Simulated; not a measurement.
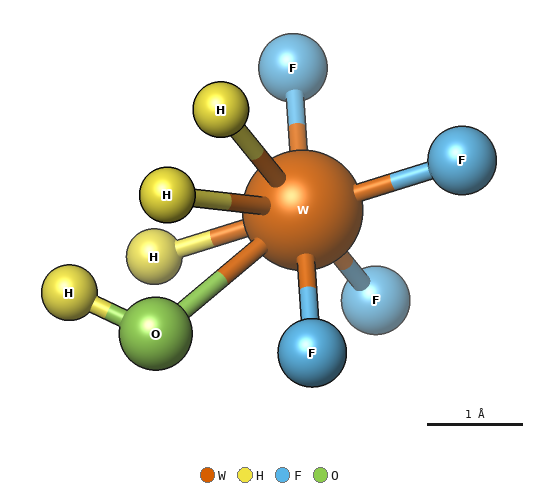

*The input geometry (ball-and-stick view, seen at a tilt). Sticks mark near contacts.*

**Run report: WH$_{4}$OF$_{4}$, geometry relaxation**

WH$_{4}$OF$_{4}$, computed with RKS B3LYP-D4/def2-SVP.

The input holds or restrains some coordinates. It belongs to a series of runs on one base structure; here: pulled along the bonds that form and break, towards end B.

What the program printed
```
The last accepted step is kept in [file] (removed where the run ends without a failure and the disk answers)
Engine: dft, aarch64-unknown-linux-gnu
Functional definition: B3LYP
  parameter a0 = 0.2
  parameter ax = 0.72
  parameter ac = 0.81
  exchange = (1 - a0 - ax)*slater_x + ax*b88_x + a0*exact_x
  correlation = (1 - ac)*vwn_rpa_c + ac*lyp_c
1272 factors; integrals over basis functions are off by at most 4.4e-4 eV
mean field evaluation 1: about -14774.2392 eV, gradient 9.7e1 eV
mean field evaluation 2: about -14435.6551 eV, gradient 3.5e2 eV
mean field evaluation 4: about -14787.2487 eV, gradient 5.5e1 eV
mean field evaluation 8: about -14792.7163 eV, gradient 6.7e-1 eV
mean field evaluation 16: about -14792.8141 eV, gradient 5.1e-3 eV
mean field -14792.81405145 eV, -543.6258894612 hartree, gradient 6.7e-5 eV, S^2 0.000000; 0 other end points of the search recorded, 0 dependent functions left out
the calculation of the forces begins
reference -14792.81436712 eV, -543.6259010618 hartree; 31, 31 occupied and 91, 91 virtual orbitals, 1272 factors
relax step   1: F+E_penalty+E_count = -14793.17092321 eV  Δ(F+E_penalty+E_count) = +0.000e0 eV  max|allowed force component| = 1.144e1 eV/Å  E_restraint = 19.85681853 eV  max|allowed force component, restraints' pulls added| = 2.362e1 eV/Å  Δτ_max = 0.0000 Å  (39 SCF iters, accepted)
  distance W 0 - O 7 = 2.2400 Å
  distance H 9 - H 1 = 1.0664 Å
  distance W 0 - H 1 = 2.0700 Å
  distance H 9 - O 7 = 1.6217 Å
these checks for a lower state are left out or cut short: starts, cluster_reference, orbital_swaps, neighbouring_geometries, increment
1272 factors; integrals over basis functions are off by at most 5.3e-4 eV
mean field evaluation 32: about -14795.2047 eV, gradient 8.9e-4 eV
mean field -14795.20466495 eV, -543.7137428868 hartree, gradient 1.3e-5 eV, S^2 0.000000; 0 other end points of the search recorded, 0 dependent functions left out
[... from here on the field's lines of each further geometry are left out, up to the last ...]
relax step   2: F+E_penalty+E_count = -14795.53943701 eV  Δ(F+E_penalty+E_count) = -2.369e0 eV  max|allowed force component| = 7.438e0 eV/Å  E_restraint = 8.07381109 eV  max|allowed force component, restraints' pulls added| = 1.447e1 eV/Å  Δτ_max = 0.1949 Å  (51 SCF iters, accepted)
relax step   3: F+E_penalty+E_count = -14797.04855359 eV  Δ(F+E_penalty+E_count) = -1.509e0 eV  max|allowed force component| = 4.163e0 eV/Å  E_restraint = 1.48088896 eV  max|allowed force component, restraints' pulls added| = 7.790e0 eV/Å  Δτ_max = 0.1946 Å  (42 SCF iters, accepted)
relax step   4: F+E_penalty+E_count = -14798.62098640 eV  Δ(F+E_penalty+E_count) = -1.572e0 eV  max|allowed force component| = 1.529e0 eV/Å  E_restraint = 0.08011518 eV  max|allowed force component, restraints' pulls added| = 1.567e0 eV/Å  Δτ_max = 0.1927 Å  (39 SCF iters, accepted)
relax step   5: F+E_penalty+E_count = -14799.20046809 eV  Δ(F+E_penalty+E_count) = -5.795e-1 eV  max|allowed force component| = 1.506e0 eV/Å  E_restraint = 0.05626029 eV  max|allowed force component, restraints' pulls added| = 1.419e0 eV/Å  Δτ_max = 0.1971 Å  (40 SCF iters, accepted)
relax step   6: F+E_penalty+E_count = -14799.48064743 eV  Δ(F+E_penalty+E_count) = -2.802e-1 eV  max|allowed force component| = 2.025e0 eV/Å  E_restraint = 0.10082457 eV  max|allowed force component, restraints' pulls added| = 2.025e0 eV/Å  Δτ_max = 0.1812 Å  (40 SCF iters, accepted)
relax step   7: F+E_penalty+E_count = -14799.72634679 eV  Δ(F+E_penalty+E_count) = -2.457e-1 eV  max|allowed force component| = 1.524e0 eV/Å  E_restraint = 0.08004861 eV  max|allowed force component, restraints' pulls added| = 1.524e0 eV/Å  Δτ_max = 0.1941 Å  (41 SCF iters, accepted)
relax step   8: F+E_penalty+E_count = -14799.97606542 eV  Δ(F+E_penalty+E_count) = -2.497e-1 eV  max|allowed force component| = 1.400e0 eV/Å  E_restraint = 0.05462700 eV  max|allowed force component, restraints' pulls added| = 5.121e-1 eV/Å  Δτ_max = 0.1950 Å  (40 SCF iters, accepted)
relax step   9: F+E_penalty+E_count = -14800.21828428 eV  Δ(F+E_penalty+E_count) = -2.422e-1 eV  max|allowed force component| = 8.459e-1 eV/Å  E_restraint = 0.10157911 eV  max|allowed force component, restraints' pulls added| = 1.078e0 eV/Å  Δτ_max = 0.1947 Å  (39 SCF iters, accepted)
relax step  10: F+E_penalty+E_count = -14800.37066875 eV  Δ(F+E_penalty+E_count) = -1.524e-1 eV  max|allowed force component| = 8.770e-1 eV/Å  E_restraint = 0.08978151 eV  max|allowed force component, restraints' pulls added| = 6.435e-1 eV/Å  Δτ_max = 0.2000 Å  (40 SCF iters, accepted)
relax step  11: F+E_penalty+E_count = -14800.40538541 eV  Δ(F+E_penalty+E_count) = -3.472e-2 eV  max|allowed force component| = 1.385e0 eV/Å  E_restraint = 0.08890022 eV  max|allowed force component, restraints' pulls added| = 7.194e-1 eV/Å  Δτ_max = 0.1983 Å  (38 SCF iters, accepted)
relax step  12: F+E_penalty+E_count = -14800.45703667 eV  Δ(F+E_penalty+E_count) = -5.165e-2 eV  max|allowed force component| = 1.269e0 eV/Å  E_restraint = 0.07361883 eV  max|allowed force component, restraints' pulls added| = 3.151e-1 eV/Å  Δτ_max = 0.1998 Å  (34 SCF iters, accepted)
relax step  13: F+E_penalty+E_count = -14800.47924778 eV  Δ(F+E_penalty+E_count) = -2.221e-2 eV  max|allowed force component| = 1.326e0 eV/Å  E_restraint = 0.06505257 eV  max|allowed force component, restraints' pulls added| = 2.143e-1 eV/Å  Δτ_max = 0.2000 Å  (33 SCF iters, accepted)
relax step  14: F+E_penalty+E_count = -14800.53633126 eV  Δ(F+E_penalty+E_count) = -5.708e-2 eV  max|allowed force component| = 6.471e-1 eV/Å  E_restraint = 0.15455586 eV  max|allowed force component, restraints' pulls added| = 2.509e0 eV/Å  Δτ_max = 0.1952 Å  (34 SCF iters, rejected (line search))
relax step  15: F+E_penalty+E_count = -14800.49498343 eV  Δ(F+E_penalty+E_count) = -1.574e-2 eV  max|allowed force component| = 1.458e0 eV/Å  E_restraint = 0.06474393 eV  max|allowed force component, restraints' pulls added| = 1.031e-1 eV/Å  Δτ_max = 0.0972 Å  (34 SCF iters, accepted)
relax step  16: F+E_penalty+E_count = -14800.51708409 eV  Δ(F+E_penalty+E_count) = -2.210e-2 eV  max|allowed force component| = 1.230e0 eV/Å  E_restraint = 0.08055703 eV  max|allowed force component, restraints' pulls added| = 6.555e-1 eV/Å  Δτ_max = 0.0963 Å  (35 SCF iters, accepted)
the calculation of the forces begins
reference -14800.18332700 eV, -543.8967053428 hartree; 31, 31 occupied and 91, 91 virtual orbitals, 1276 factors
relax step  17: F+E_penalty+E_count = -14800.50595835 eV  Δ(F+E_penalty+E_count) = +1.113e-2 eV  max|allowed force component| = 1.673e0 eV/Å  E_restraint = 0.06147788 eV  max|allowed force component, restraints' pulls added| = 3.679e-2 eV/Å  Δτ_max = 0.0850 Å  (35 SCF iters, accepted)
  distance W 0 - O 7 = 1.9140 Å
  distance H 9 - H 1 = 0.7169 Å
  distance W 0 - H 1 = 2.9268 Å
  distance H 9 - O 7 = 2.2217 Å
1276 factors; integrals over basis functions are off by at most 3.6e-4 eV
mean field evaluation 160: about -14800.1830 eV, gradient 7.1e-2 eV
```

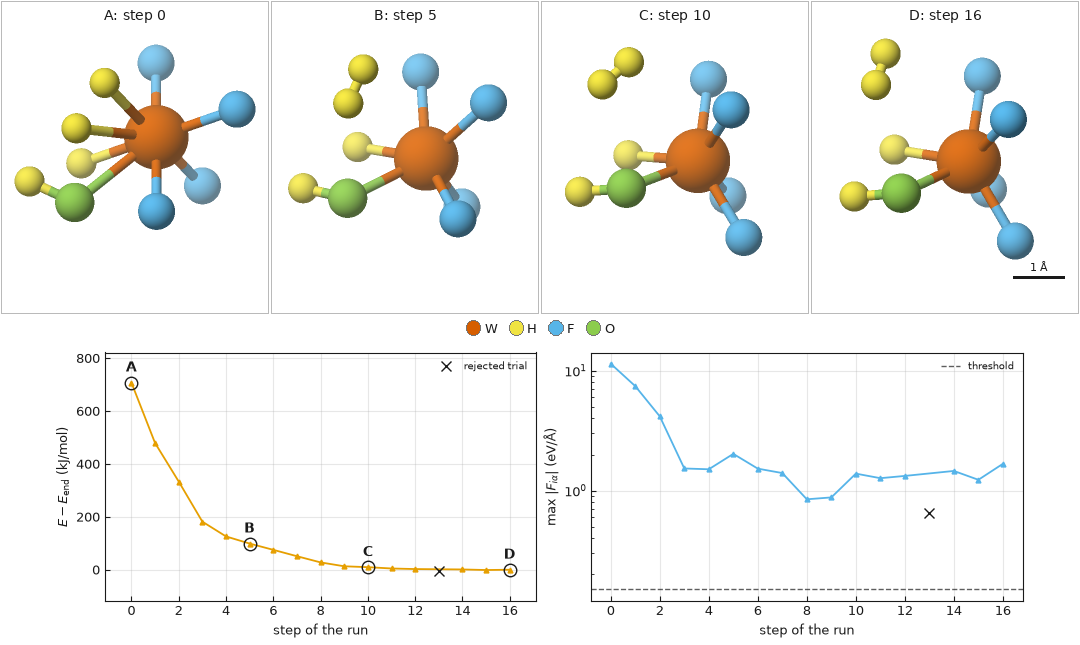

*Frames of the restrained relaxation (ball-and-stick view, seen at a tilt) above the curves, on which the letters mark them (the first geometry is step 0 here and step 1 in the log).*

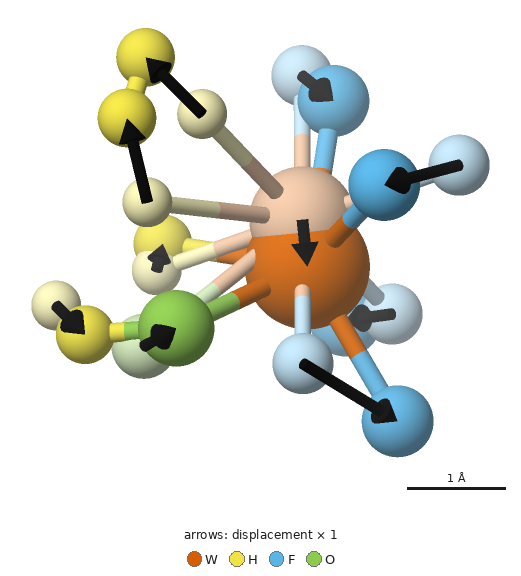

*Start (faint) and end (solid) with the displacements as black arrows, at true length (ball-and-stick view, seen at a tilt). The two geometries are laid on each other by the best rigid fit.*

The largest move after the best rigid fit is that of F4, 1.37 Å. By element the largest moves are F 1.37 Å, H 0.89 Å, O 0.53 Å, W 0.49 Å. Distances before and after: W1–H2 2.070 → 2.927 Å, W1–H10 2.196 → 2.777 Å, H2–H10 1.066 → 0.717 Å, W1–O8 2.240 → 1.914 Å. New bonds form: H2–H10 (1.07 → 0.72 Å). Bonds break: W1–H2 (2.07 → 2.93 Å). Among the angles that change: F5–W1–F7 90.0° → 141.2°, H3–W1–F5 180.0° → 132.3°, F5–W1–O8 131.1° → 86.9°. Over 16 geometry steps the energy falls by 707.7 kJ/mol. Largest force component: 11 eV/Å at the start, 1.7 eV/Å at the end. The line search rejected the trial step at point 13 (counted from 0) and went back. (Atoms are counted from 1 in the order of the input.)

```
mean field -14800.18300830 eV, -543.8966936308 hartree, gradient 1.3e-5 eV, S^2 0.000000; 1 other end points of the search recorded, 0 dependent functions left out
the calculation of the forces begins
reference -14800.18332700 eV, -543.8967053428 hartree; 31, 31 occupied and 91, 91 virtual orbitals, 1276 factors
Total energy: -14800.50627705 eV, -543.9085735380 hartree
Atom 0 at     0.098508     0.388250    -0.277924 Å, force     0.323575     0.588472     0.320259 eV/Å
Atom 1 at     0.451588    -0.659177     2.432136 Å, force    -0.566119    -1.672565     0.250657 eV/Å
Atom 2 at     1.604108    -0.327108     0.020494 Å, force     0.014414    -0.004343    -0.013647 eV/Å
Atom 3 at    -0.331277     1.877613    -1.320708 Å, force     0.020068    -0.011368    -0.001790 eV/Å
Atom 4 at    -1.398919     0.665833     0.805577 Å, force    -0.019655     0.003726    -0.013981 eV/Å
Atom 5 at    -0.413502    -1.389570    -0.014122 Å, force     0.019696     0.021883     0.004604 eV/Å
Atom 6 at     0.572865    -0.247537    -1.969181 Å, force    -0.001621    -0.006631    -0.003838 eV/Å
Atom 7 at     1.030003     1.593771     0.880676 Å, force    -0.337680    -0.261374    -0.711866 eV/Å
Atom 8 at     1.956791     1.463722     1.126299 Å, force    -0.000635    -0.001541    -0.009267 eV/Å
Atom 9 at     0.706335     0.010402     2.405152 Å, force     0.547957     1.343742     0.178871 eV/Å
Dipole moment:     0.542538     0.047483     0.295607 e Å
```

Trajectory as extended XYZ (Å, eV, eV/Å), 11 of the 17 frames kept, from step=1 to step=17
```
10
Properties=species:S:1:pos:R:3:forces:R:3 step=1 energy=-14793.17092
W     0.0000    0.0000    0.0000    4.3736   4.7747  -0.7414
H     0.0000    0.0000    2.0700    1.2233   1.4530  -0.2243
H     1.7200    0.0000    0.0000    0.5364  -2.6875  -0.8322
F     0.0000    1.8500    0.0000  -11.4366   3.1283  -5.2602
F    -1.8500    0.0000    0.0000   -2.1386  -1.0054   0.5438
F     0.0000   -1.8500    0.0000   -0.2730  -0.8355   0.6842
F     0.0000    0.0000   -1.8500    0.3200   0.1414   0.4197
O     1.4721    1.5335    0.7063    8.1802  -4.5937   6.7534
H     2.2027    1.0805    1.2365    0.8002   0.9159  -0.5898
H     0.7317    0.7622    1.9256   -1.5856  -1.2912  -0.7530
10
Properties=species:S:1:pos:R:3:forces:R:3 step=3 energy=-14797.04855
W     0.1342    0.1660   -0.2452   -0.6984   0.1255   3.9264
H     0.0670    0.0738    2.4111   -1.2898  -1.3596   0.5949
H     1.7603   -0.1029   -0.0010    0.3288  -2.4842  -0.0635
F    -0.2030    1.9506   -0.0787   -4.1626   2.0238  -1.3145
F    -1.8097   -0.0301    0.0384    1.8612  -0.2782   0.6072
F     0.0023   -1.7908    0.0172    0.3029   1.8367   0.3102
F     0.0228    0.0099   -1.9595    0.6639   0.1211  -4.0070
O     1.5648    1.4389    0.5413    2.1324  -1.2747   1.5722
H     2.2164    1.0897    1.2074   -0.0564   0.1443  -1.1290
H     0.5215    0.5712    2.1574    0.9180   1.1454  -0.4969
10
Properties=species:S:1:pos:R:3:forces:R:3 step=4 energy=-14798.62099
W     0.1470    0.2451   -0.2965    0.1643  -1.1131   1.1404
H     0.0611    0.0682    2.5711   -1.2818  -1.4872   0.9212
H     1.7364   -0.2932    0.0173   -0.7398  -1.2902  -0.5005
F    -0.3783    2.0164   -0.1150   -1.5295   0.7309  -0.6694
F    -1.7077   -0.0443    0.0989    1.0155  -0.0206   0.3777
F     0.0561   -1.6633    0.0498   -0.0546   0.8554   0.1672
F     0.1288    0.0615   -2.0780    0.6004   0.3520  -0.9911
O     1.5358    1.3874    0.4958    1.0533   0.5540   1.3140
H     2.2324    1.0481    1.1063   -0.2931   0.0232  -1.0145
H     0.4650    0.5502    2.2387    1.0653   1.3955  -0.7450
10
Properties=species:S:1:pos:R:3:forces:R:3 step=6 energy=-14799.48065
W     0.1659    0.2741   -0.2895   -0.0538   0.4338   0.0103
H    -0.0362    0.0394    2.6204   -0.5029  -0.5908   0.2826
H     1.6530   -0.4743   -0.1515    0.4458   0.0222  -0.3354
F    -0.5452    2.0327   -0.3086    0.0773  -0.1647  -0.4418
F    -1.5923   -0.0707    0.3015    0.0835   0.1775   0.3088
F     0.0719   -1.5956    0.0961   -0.0372  -0.1133  -0.0748
F     0.3730    0.2102   -2.1041   -0.0620   0.0076   0.2584
O     1.4390    1.4033    0.6403    1.7524  -1.2055   0.3464
H     2.3346    0.9581    0.8503   -2.0251   0.9754  -0.3576
H     0.4128    0.5990    2.4335    0.3220   0.4578   0.0030
10
Properties=species:S:1:pos:R:3:forces:R:3 step=7 energy=-14799.72635
W     0.1824    0.2828   -0.2828    0.1895   0.6156   0.2836
H    -0.0892    0.0147    2.6166   -0.7228  -0.8591   0.3689
H     1.7118   -0.4669   -0.3075    0.0856   0.2805  -0.1827
F    -0.5264    2.0368   -0.4547    0.1479  -0.3623  -0.4867
F    -1.5239   -0.0162    0.4748    0.2365   0.2113   0.1675
F     0.0873   -1.5840    0.1004    0.0370   0.0195  -0.1901
F     0.3578    0.1942   -2.1021   -0.1927  -0.0712   0.1142
O     1.4153    1.3991    0.6910    1.1415  -1.3795   0.1421
H     2.2961    0.9502    0.8929   -1.5243   0.8118  -0.2395
H     0.3654    0.5656    2.4599    0.6018   0.7334   0.0227
10
Properties=species:S:1:pos:R:3:forces:R:3 step=9 energy=-14800.21828
W     0.2030    0.3158   -0.2955    0.0312   0.8021   0.0743
H    -0.1324   -0.0273    2.5996   -0.5907  -0.6233   0.3001
H     1.7706   -0.3583   -0.5081   -0.1167   0.3096   0.1909
F    -0.4622    2.0022   -0.8375    0.2680  -0.5244   0.0827
F    -1.3631    0.1275    0.7564    0.5401   0.1687  -0.1474
F     0.0787   -1.5552   -0.0562   -0.0755   0.1708  -0.1593
F     0.2638    0.0580   -2.1234   -0.0459  -0.1548  -0.0254
O     1.3290    1.3443    0.8583   -0.7901  -0.6410  -0.8459
H     2.2070    0.9760    1.0198    0.2551   0.0650   0.1374
H     0.3820    0.4931    2.6751    0.5246   0.4274   0.3926
10
Properties=species:S:1:pos:R:3:forces:R:3 step=11 energy=-14800.40539
W     0.1400    0.3296   -0.3228    0.5675   0.6726  -0.1552
H     0.0924   -0.2268    2.5717   -1.3853  -1.3391  -0.0020
H     1.6870   -0.3870   -0.2872   -0.0420   0.2594   0.1931
F    -0.4100    1.9270   -1.1361    0.0399  -0.1919   0.0805
F    -1.2846    0.3997    0.8899    0.0036  -0.1514  -0.1659
F    -0.2076   -1.5057   -0.2163   -0.2142   0.0967   0.1714
F     0.4463   -0.0902   -2.1234   -0.0513   0.0758   0.1730
O     1.1251    1.4254    0.8921    0.0916  -0.4445  -0.8513
H     2.0685    1.2801    1.0935   -0.3698   0.0391  -0.1013
H     0.6195    0.2242    2.7270    1.3601   0.9834   0.6576
10
Properties=species:S:1:pos:R:3:forces:R:3 step=12 energy=-14800.45704
W     0.1322    0.3479   -0.3090    0.3294   0.5557   0.2661
H     0.1341   -0.3250    2.5482   -1.2690  -1.1412   0.2134
H     1.6700   -0.3569   -0.1588    0.0034   0.0629   0.0412
F    -0.4056    1.9114   -1.1804    0.0353  -0.0211  -0.0639
F    -1.3229    0.4737    0.8560   -0.0579  -0.0128  -0.0109
F    -0.2815   -1.4673   -0.1454   -0.0379   0.0009   0.0617
F     0.5054   -0.1332   -2.0704    0.0167   0.0118  -0.0794
O     1.0977    1.4816    0.8846   -0.1426  -0.2367  -0.7802
H     2.0397    1.3415    1.0684   -0.1155   0.0231  -0.0007
H     0.7073    0.1023    2.5952    1.2381   0.7574   0.3528
10
Properties=species:S:1:pos:R:3:forces:R:3 step=14 energy=-14800.53633 accepted=F
W     0.1104    0.3861   -0.2846    0.3309   0.5172   0.3172
H     0.3657   -0.6323    2.4629   -0.0257  -0.2571   0.1864
H     1.6351   -0.3138   -0.0206   -0.0589  -0.0147  -0.0280
F    -0.3653    1.8894   -1.2882    0.0373  -0.0474  -0.0092
F    -1.3786    0.6280    0.8225    0.0466   0.0366  -0.0645
F    -0.3596   -1.4028   -0.0045    0.0343   0.0550  -0.0673
F     0.5463   -0.2246   -1.9972   -0.0273   0.0221   0.1103
O     1.0683    1.5945    0.8522   -0.2505  -0.3381  -0.6471
H     1.9785    1.3988    1.1256   -0.1206   0.0759  -0.0448
H     0.6757    0.0529    2.4202    0.0339  -0.0497   0.2470
10
Properties=species:S:1:pos:R:3:forces:R:3 step=15 energy=-14800.49498
W     0.1081    0.3768   -0.2917    0.3715   0.5670   0.2203
H     0.3315   -0.5363    2.4823   -0.8734  -1.4585   0.2529
H     1.6320   -0.3326   -0.0492   -0.0392   0.0163   0.0341
F    -0.3625    1.8937   -1.2753    0.0213  -0.0119  -0.0119
F    -1.3861    0.5966    0.8092    0.0064   0.0056   0.0174
F    -0.3575   -1.4178   -0.0518    0.0084   0.0266   0.0145
F     0.5428   -0.2050   -2.0127   -0.0030   0.0043   0.0332
O     1.0565    1.5650    0.8703   -0.2768  -0.2934  -0.7270
H     1.9695    1.3834    1.1383   -0.0511   0.0497  -0.0309
H     0.7423    0.0523    2.4690    0.8360   1.0943   0.1974
10
Properties=species:S:1:pos:R:3:forces:R:3 step=17 energy=-14800.50596
W     0.0985    0.3882   -0.2779    0.3236   0.5885   0.3203
H     0.4516   -0.6592    2.4321   -0.5661  -1.6726   0.2507
H     1.6041   -0.3271    0.0205    0.0144  -0.0043  -0.0136
F    -0.3313    1.8776   -1.3207    0.0201  -0.0114  -0.0018
F    -1.3989    0.6658    0.8056   -0.0197   0.0037  -0.0140
F    -0.4135   -1.3896   -0.0141    0.0197   0.0219   0.0046
F     0.5729   -0.2475   -1.9692   -0.0016  -0.0066  -0.0038
O     1.0300    1.5938    0.8807   -0.3377  -0.2614  -0.7119
H     1.9568    1.4637    1.1263   -0.0006  -0.0015  -0.0093
H     0.7063    0.0104    2.4052    0.5480   1.3437   0.1789
```

This output came from the following input.

The input
```yaml
crystal:
  periodic: [false, false, false]
  atoms:
    - { symbol: W, position_ang: [0.0, 0.0, 0.0] }
    - { symbol: H, position_ang: [0.0, 0.0, 2.07] }
    - { symbol: H, position_ang: [1.72, 0.0, 0.0] }
    - { symbol: F, position_ang: [0.0, 1.85, 0.0] }
    - { symbol: F, position_ang: [-1.85, 0.0, 0.0] }
    - { symbol: F, position_ang: [0.0, -1.85, 0.0] }
    - { symbol: F, position_ang: [0.0, 0.0, -1.85] }
    - { symbol: O, position_ang: [1.4721, 1.5335, 0.7063] }
    - { symbol: H, position_ang: [2.2027, 1.0805, 1.2365] }
    - { symbol: H, position_ang: [0.7317, 0.7622, 1.9256] }
basis:
  gaussian: { orbitals: def2-SVP }
hamiltonian:
  xc: b3lyp
  dispersion: d4
relax:
  f_tol: 0.15
  max_steps: 25
  restrain:
    - { distance: [0, 7], at: 1.94, k: 30.0 }
    - { distance: [9, 1], at: 0.66, k: 30.0 }
    - { distance: [0, 1], at: 2.92, k: 30.0 }
    - { distance: [9, 7], at: 2.21, k: 30.0 }
```

Run as:
```bash
dft run input.yaml --threads 4 --pin off --max-ram 5120MiB --backend cpu --events-out ev --progress --plain --runs-dir out
```

Summary

| quantity | value |
| --- | --- |
| outcome | converged under the restraints of the input |
| total energy | −14800.5063 eV |
| mean-field energy | −14800.1833 eV |
| largest force (length of the vector) at the end, held atoms and coordinates included | 1.783 eV/Å |
| hardware | 4 threads of Arm Neoverse V1, 24 GiB of memory available, shared host |
| wall time | 47 s (CPU time 2.9 min) |
| peak memory | 0.31 GiB |
